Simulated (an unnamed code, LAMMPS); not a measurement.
# Gaps and forces of glassy 79TiO2-21SiO2 (mol %) (99 atoms) up the ladder of functionals, part 3 of 3

What does exact exchange change in glassy 79TiO2-21SiO2 (mol %) (99 atoms)?

unnamed code; Kohn-Sham DFT, PBE, PAW (set soft_2), plane waves.

The cell: 26 Ti, 7 Si and 66 O. The quench rate of 50 K/ps far exceeds what a furnace or splat quench reaches. The starting topology of bonds comes from the classical model. Only the Γ point is sampled, in a cell whose shortest periodic width is 11 Å.

So far. Step 6 (Functional LDA): Forces differ from the reference by 182 meV/Å r.m.s., 17 % of their size; the pressure by -7.6 GPa and the gap by -0.060 eV. Step 7 (Functional PBE0): Forces differ from the reference by 154 meV/Å r.m.s., 15 % of their size; the pressure by -4.8 GPa and the gap by +2.3 eV. It took 5.3 min and 24 cycles; the reference's time can't be set against it, since the two runs asked for unlike analyses.

## 8. Functional PBEsol

PBEsol restores the gradient expansion of exchange for slowly varying densities and usually gives shorter bonds in solids than PBE.

This step: Kohn-Sham DFT, PBEsol, PAW (set soft_2), plane waves (unnamed code).

Contents of input.yaml:

```yaml
crystal:
  lattice:
    - [11.37601, 0.0, 0.0]
    - [0.0, 11.37601, 0.0]
    - [0.0, 0.0, 11.37601]
  atoms:
    [... the 99 atom lines of step 3 ...]
kpoints:
  mp_grid: { grid: [1, 1, 1] }
hamiltonian:
  xc: pbesol
scf:
  occupations: { method: fixed }
output:
  forces: true
  stress: true
  populations: true
  dos:
    method: { smearing: { sigma: 0.08 } }
    de: 0.1
    projected: { site_lists: { O: [O], Si: [Si], Ti: [Ti] } }
  eigenvalues: true
```

Run with:

```bash
dft run input.yaml --threads 4 --pin off --max-ram 8192MiB --backend cpu --events-out ev --progress --plain --runs-dir out
```

Numbers of over 12 decimals in the logs are rounded to 6 here.

What it wrote:

```text
[...]
Crystal: 99 atoms, lattice volume = 1472.210 Å³
Basis set: ecut = 420 eV, 28671 PW (Γ), exchange–correlation on 160×160×160 points (8 copies of the dense FFT grid, shifted against one another)
Bands: 467, of which v1, the nominal top of the filled ones, is band 368 counted from 1 (367 counted from 0)
Symmetry: 1 space group operations
[...]
k-points: 1
[...]
SCF iter   1: F=—  HF=-105801.053914 eV  |F-HF|=—  |Δ(HF+E_count)|=         —  Δρ=1.35e-2  dr2=2.44e0  ethr=1.77e-3  ⟨swp⟩=5.0  Hψ=1527  notcnv=0  defer=97
[...]
SCF iter  12: F=—  HF=-105800.545019 eV  |F-HF|=—  |Δ(HF+E_count)|=   5.19e-7  Δρ=3.57e-6  dr2=2.21e-7  ethr=1.86e-10  ⟨swp⟩=2.0  Hψ=673  notcnv=0  defer=94
SCF iter  13: F=-105800.545020 eV  HF=-105800.545020 eV  |F-HF|=3.07e-8  |Δ(HF+E_count)|=   1.21e-7  Δρ=1.79e-6  dr2=6.44e-8  ethr=1.36e-11  ⟨swp⟩=12.0  Hψ=2326  notcnv=0
SCF 1 converged in 13 iterations: F = -105800.545020 eV  dr2 = 6.44e-8
[...]
SCF converged after 13 iterations
Free energy (F): -105800.545020 eV
[...]
Internal energy: -105800.545020 eV  (E = F + TS)
E sigma→0 (E₀):  -105800.545020 eV
Fermi energy:    3.378609 eV
[...]
Σ components = -105800.545020   (vs F -105800.545020, Δ=0.00e0)
--- Forces (eV/Å), atoms counted from 1 ---
  atom   1  Ti    -0.05415661    -1.10300106    -0.68657202
  atom   2  Ti     1.63931478    -0.22178630     1.92171599
  atom   3  Ti    -2.25439341     0.94194771     1.86194591
  atom   4  Ti     2.42311534     1.49654434     0.95201197
[...]
atom  99  O      0.27730803    -0.05858619     0.83626814
  max |Σ_I F_I| component: 8.66e-5 eV/Å
--- Stress (GPa, compression-positive) ---
        3.710656      -0.303991       0.194544
       -0.303991       5.913169       0.450254
        0.194544       0.450253       2.184511
  P = ⅓ Tr σ = 3.9361 GPa (39.361 kbar)
--- Band table (eV) ---
[...]
--- Löwdin populations: 99 sites ---
  site symbol       q [e]
     0     Ti     10.6509
     1     Ti     10.6279
     2     Ti     10.6508
[...]
98      O      6.6065
  spilling = 0.005234 (of n_electrons = 736.000000)
```

The job ended after 15 s (4 threads of Intel Xeon 6975P-C (Granite Rapids), shared host; peak memory 2.2 GiB; 55 s of CPU time).

Forces differ from the reference by 91 meV/Å r.m.s., 8.8 % of their size; the pressure by -3.6 GPa and the gap by -0.012 eV.

## 9. Cost against change

Differences are against the plane-wave reference (Kohn-Sham DFT, PBE, PAW (set soft_2), plane waves), whose r.m.s. force component is 1.04 eV/Å. Times are for 4 threads of Intel Xeon 6975P-C (Granite Rapids), shared host. The reference's time includes grids, which some other runs skip.

```csv
run,"Δ force, r.m.s. (meV/Å)",share of r.m.s. force (%),Δ pressure (GPa),Δ gap (eV),cycles,time,host memory (GiB)
reference,-,-,-,-,12,15 s,2.2
functional HSE06,153,14.7,-4.76,1.57,27,5.5 min,5.7
functional r2SCAN (500 eV),95.0,9.10,-3.39,0.348,13,38 s,4.7
functional LDA,182,17.4,-7.61,-0.0596,13,15 s,2.1
functional PBE0,154,14.8,-4.83,2.34,24,5.3 min,5.8
functional PBEsol,91.3,8.75,-3.64,-0.0124,13,15 s,2.2
```

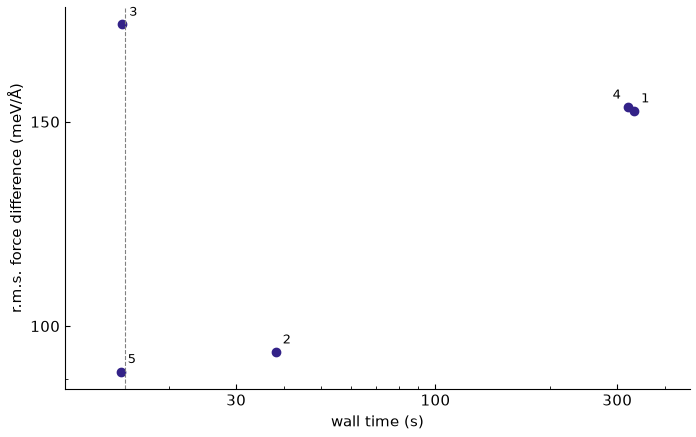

Force difference from the reference against wall time; the dashed line marks the reference's time. Points: 1 functional HSE06; 2 functional r2SCAN (500 eV); 3 functional LDA; 4 functional PBE0; 5 functional PBEsol.

## 10. What the reference run shows

With the settings judged, the reference run is read for its physics.

Neighbours are counted within 2.64 Å (O-Ti), 2.08 Å (O-Si).

Length of the force by element and coordination:

```csv
element,coordination,atoms,mean length of the force (eV/Å),spread,least,most
O,all,66,1.46,0.642,0.216,3.12
O,2,60,1.50,0.659,0.216,3.12
O,3,6,1.10,0.244,0.761,1.33
Si,all,7,1.75,0.613,0.798,2.54
Ti,all,26,2.08,0.832,0.659,4.20
Ti,4,20,1.99,0.870,0.659,4.20
Ti,5,6,2.39,0.596,1.40,3.17
```

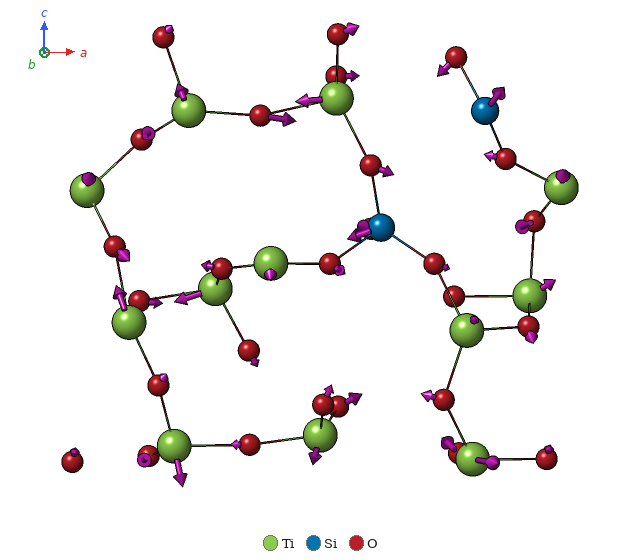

Forces as arrows; the longest in the cell is 4.20 eV/Å. Drawn is a slice 4 Å thick, seen along the normal of the ac plane. Bonds to atoms that aren't drawn are left out.

Löwdin charges by element and coordination (they lack the spilled electrons, 0.038 e an atom on average):

```csv
element,coordination,atoms,mean charge (e),spread,least,most
O,all,66,-0.655,0.0629,-0.808,-0.532
O,2,60,-0.653,0.0653,-0.808,-0.532
O,3,6,-0.674,0.0196,-0.695,-0.651
Si,all,7,1.71,0.0232,1.69,1.75
Ti,all,26,1.34,0.0316,1.27,1.39
Ti,4,20,1.35,0.034,1.27,1.39
Ti,5,6,1.33,0.0154,1.30,1.34
```

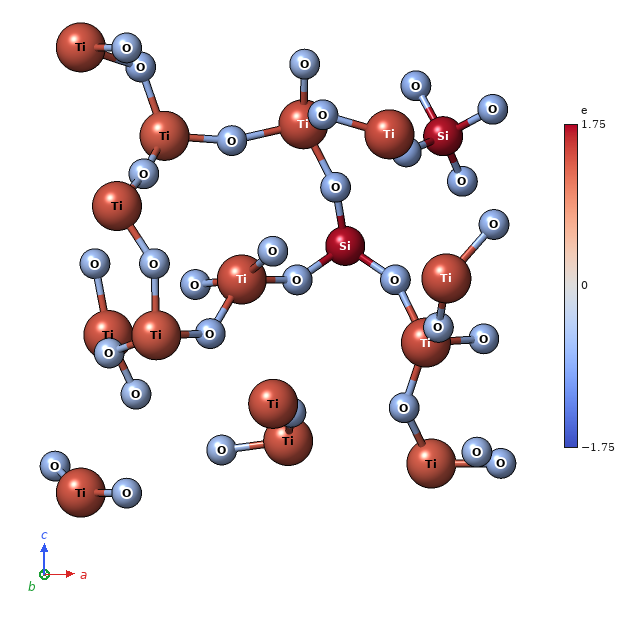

Atoms coloured by Löwdin charge. Drawn is a slice 4 Å thick, seen along the normal of the ac plane. Bonds to atoms that aren't drawn are left out.

States in the cell by windows of 1 eV, zero at the Fermi level; the larger projections on atomic orbitals stand beside the total:

```csv
from (eV),to (eV),total,O p,Ti d
-14,-9,0.0,0.0,0.0
-9,-8,0.1,0.1,0.0
-8,-7,2.4,1.6,0.1
-7,-6,9.3,6.0,0.7
-6,-5,4.2,2.9,0.3
-5,-4,40.6,29.1,5.7
-4,-3,86.6,60.9,21.4
-3,-2,96.3,77.0,15.2
-2,-1,84.2,74.0,7.3
-1,0,70.3,65.6,3.4
0,1,2.0,1.9,0.1
1,2,0.0,0.0,0.0
2,3,4.6,0.4,3.9
3,4,58.4,6.1,48.9
4,5,68.6,11.3,51.4
```

The curve was stored every 0.10 eV, coarse against its broadening of 0.08 eV, so these counts are rough.

With fixed occupations the program's Fermi level is the highest filled level; weight inside the gap is the broadening of levels at its edges.

Between -26 and -14 eV lie 132 more states.

The stored curve holds about 528 of the 736 electrons; the rest, give or take the few that broadening carries across the Fermi level, lie in deeper levels below its range.

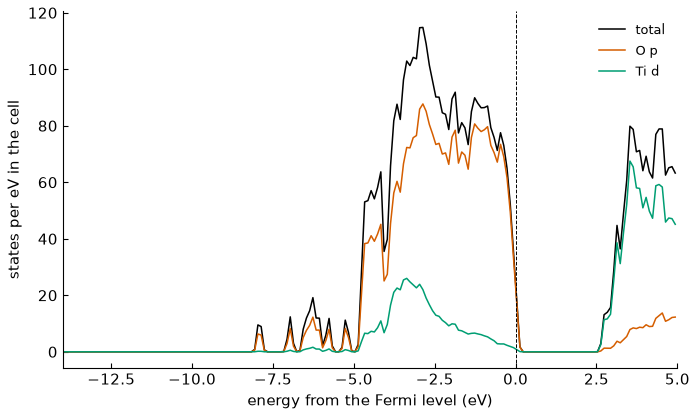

Total and projected density of states, with the broadening of the input.

The levels nearest the highest filled one (over half full), pooled over k-points and spins:

```csv
level less the highest filled one (eV),occupation
-0.225,2
-0.202,2
-0.156,2
-0.111,2
-0.0376,2
0,2
2.74,0
2.88,0
3.02,0
3.08,0
3.14,0
3.16,0
```

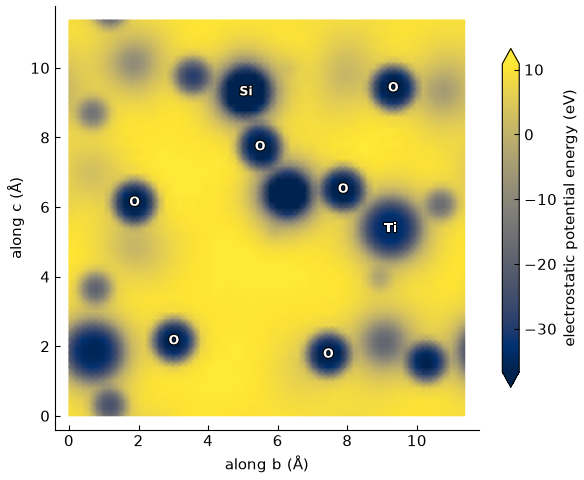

Electrostatic potential energy in the bc plane at fractional x = 0.117, with atoms of Ti and Si and O within 0.2 Å of it. With pseudopotentials it is smooth inside the atoms' cores, unlike the true potential. The map starts off the cell's origin, so that atoms lie inside it.

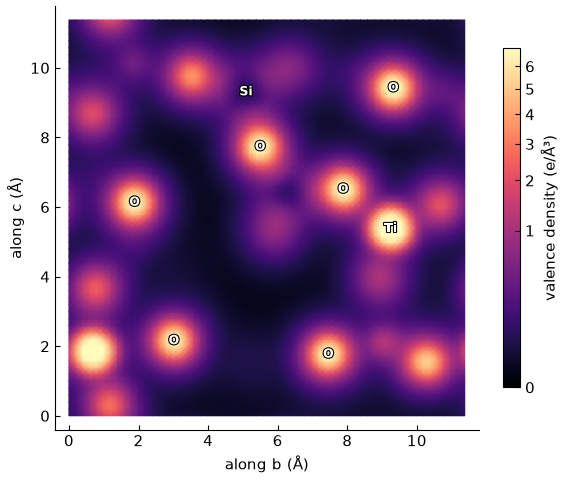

Valence density in the bc plane at fractional x = 0.117, with atoms of Ti and Si and O within 0.2 Å of it. It is the smooth field of the valence electrons, not physical close to the nuclei. The map starts off the cell's origin, so that atoms lie inside it. The colour scale is stretched toward low values.

Mean Löwdin charges: O -0.65, Si +1.71, Ti +1.34 e (they miss 0.51 % of the electrons, so they add up to more than the cell's charge). The largest share in the top eV of filled states is O p (94 % of the projected weight), and in the lowest eV of empty states Ti d (86 % of the projected weight).

## 11. Distances and neighbours

These statistics describe the geometry on which the runs were made.

Density 2.82 g/cm³, 14.87 Å³ an atom.

Pair distribution functions g(r), in bins of 0.2 Å:

```csv
r (Å),total,O-O,O-Ti,O-Si,Ti-Ti,Ti-Si,Si-Si
1.50,0.43,0.00,0.00,4.60,0.00,0.00,0.00
1.70,2.73,0.00,5.39,8.90,0.00,0.00,0.00
1.90,1.91,0.00,5.46,0.00,0.00,0.00,0.00
2.10,0.05,0.00,0.15,0.00,0.00,0.00,0.00
2.30,0.02,0.00,0.06,0.00,0.00,0.00,0.00
2.50,0.39,0.80,0.10,0.00,0.00,0.00,0.00
2.70,1.30,2.78,0.14,0.16,0.00,0.00,0.00
2.90,1.27,2.79,0.09,0.00,0.00,0.00,0.00
3.10,0.77,1.24,0.21,0.25,0.52,1.66,4.75
3.30,0.90,0.92,0.46,0.11,2.05,4.75,0.00
3.50,1.01,0.74,0.90,0.62,3.98,0.81,0.00
3.70,0.88,0.55,1.23,1.54,0.63,0.46,0.00
3.90,0.89,0.63,1.09,1.82,0.58,0.42,0.00
4.10,1.15,0.71,1.76,1.44,0.82,0.57,1.44
4.30,1.09,0.73,1.48,1.44,1.32,0.52,0.00
4.50,1.33,0.96,1.66,2.00,1.21,1.12,2.37
4.70,1.06,0.89,1.35,0.69,1.10,1.16,1.12
4.90,0.94,1.02,0.88,0.73,0.71,1.48,1.95
5.10,1.09,1.49,0.73,0.72,0.87,1.10,0.90
5.30,1.03,1.27,0.80,0.59,1.23,1.03,1.75
5.50,0.94,1.25,0.54,0.71,1.04,1.38,0.00
```

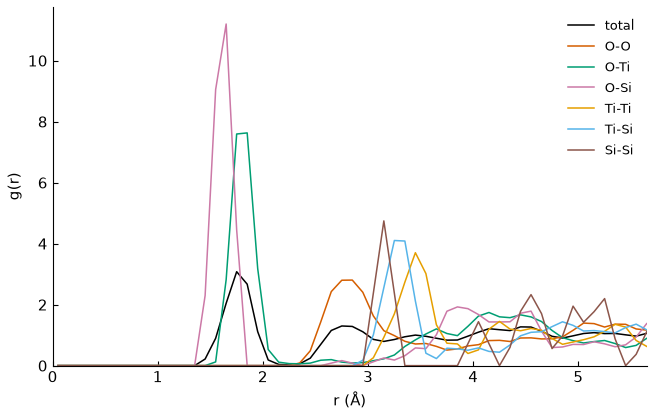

Pair distribution functions, lightly smoothed.

Bonds by pair of elements; cutoffs follow the first minimum of g(r), held within bounds set by covalent radii, and pairs that aren't listed don't count as bonded:

```csv
pair A-B,cutoff (Å),bonds,mean length (Å),spread (Å),shortest (Å),B about A,A about B
O-Ti,2.64,110,1.84,0.148,1.68,1.67,4.23
O-Si,2.08,28,1.62,0.032,1.56,0.424,4
```

How many atoms have how many bonded neighbours:

```csv
element,mean,2,3,4,5
O,2.09,60,6,0,0
Si,4,0,0,7,0
Ti,4.23,0,0,20,6
```

Rings of the network by King's shortest-path rule, up to 12 atoms, one path for each pair of neighbours; H, halogens, alkali and alkaline-earth atoms are left out, and the last column divides by all other atoms, bonded or not:

```csv
ring size (atoms),rings,per network atom
4,3,0.03
6,5,0.051
8,13,0.131
10,21,0.212
12,31,0.313
```

For some of the pairs, g(r) has its first main peak near 1.8 Å (O-Ti), 1.6 Å (O-Si), 3.5 Å (Ti-Ti) and 3.3 Å (Ti-Si). With the cutoffs above, 91 % of O atoms have 2, all Si atoms have 4 and 77 % of Ti atoms have 4 bonded neighbours. Rings of 12 atoms are the most common (42 % of those counted); sizes run from 4 to 12, where the search stops.

The surroundings of Ti26, which has 5 bonded neighbours where the commonest count for Ti is 4, nearest first, numbered as they follow in the input and with coordinates relative to it.

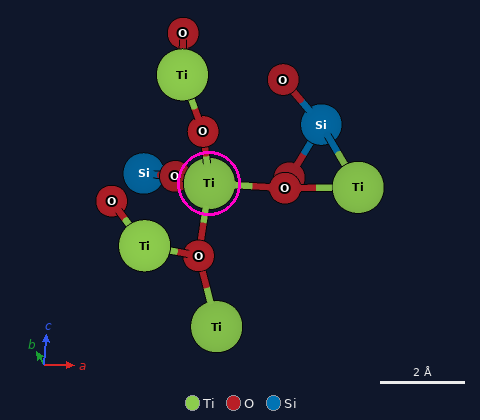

The atoms of the table, within 3.7 Å (arrows a, b, c point along x, y, z); some may hide others; the central atom is ringed.

```csv
atom,x,y,z,distance (Å),bonds,Löwdin charge (e),Fx,Fy,Fz (eV/Å)
Ti26,0.00,0.00,0.00,0.00,5,1.34,0.40,-0.79,-2.10
O67,-0.43,-0.70,1.52,1.73,2,-0.55,0.29,-0.48,0.51
O36,-0.49,1.67,-0.38,1.78,2,-0.70,-0.21,2.45,-0.56
O59,1.79,-0.31,0.05,1.82,2,-0.57,-0.82,-0.15,0.03
O66,-0.34,-1.18,-1.45,1.90,3,-0.69,0.32,-0.45,0.53
O75,-2.49,-0.71,-0.30,2.61,3,-0.65,0.18,0.52,0.54
Ti11,-1.96,-2.50,-0.83,3.28,5,1.34,-2.14,1.67,-1.64
O41,1.91,1.69,2.14,3.33,2,-0.72,0.37,0.13,-0.71
O46,2.42,2.30,-0.52,3.38,2,-0.70,-1.43,-0.14,-1.20
Ti19,0.27,-1.18,-3.21,3.43,4,1.30,-0.45,1.05,1.19
Si33,-0.94,3.21,-0.83,3.45,4,1.72,0.64,-0.05,-0.96
Ti5,-1.16,-1.17,3.08,3.50,5,1.34,-0.60,1.13,1.87
Ti14,3.44,-0.91,0.32,3.57,4,1.33,-0.31,0.42,-1.37
O64,-0.76,1.15,3.39,3.66,3,-0.69,1.15,-0.04,-0.12
Si31,3.01,2.02,0.93,3.75,4,1.69,-0.02,0.47,1.84
```

The column of bonds counts only the pairs O-Ti within 2.64 Å, O-Si within 2.08 Å; other neighbours, such as metal atoms beside each other in a compound, aren't counted, and periodic images can show an atom twice.

## 12. Results

* free energy per atom: -1080.8869 eV/atom
* pressure: 7.579 GPa
* r.m.s. force component: 1.043 eV/Å
* gap (highest filled to lowest empty level): 2.743 eV
* wall time of the 6 DFT runs: 12 min

What this shows: In order of size, the gap is 2.68 eV (LDA), 2.73 eV (PBEsol), 2.74 eV (PBE), 3.09 eV (r2SCAN), 4.31 eV (HSE06) and 5.08 eV (PBE0). Among the changes of functional, dispersion, potentials or spin set against this reference, functional LDA moves the forces most, by 182 meV/Å r.m.s. (17 %). The gap changes by +1.57 eV with HSE06.

Between filled and empty levels lie 2.74 eV (at Γ alone); a semilocal functional tends to put such gaps too low. In a disordered cell it changes from sample to sample, and tail or defect levels can set it. With the cutoffs above, 91 % of O atoms have 2, all Si atoms have 4 and 77 % of Ti atoms have 4 bonded neighbours.

Caveats: The force components of 1.0 eV/Å r.m.s. come partly from thermal motion and partly from the difference between the classical potential and DFT. The stress is far from hydrostatic: its diagonal is 7.3, 9.7, 5.8 GPa, compression counted positive. The pressure of 7.6 GPa is that of one thermal frame, in which the classical model's bond lengths enter as well as the volume, without the kinetic term.

[Logs are printed without paths, hosts, clocks, repeated set-up lines and the standing remarks that a program may print on its own settings, such as how far it seeks lower states.]

[Hosts, paths, dates, database ids (printed as entryN), source tags and the programs' standing remarks are cut or masked in the printed files.]
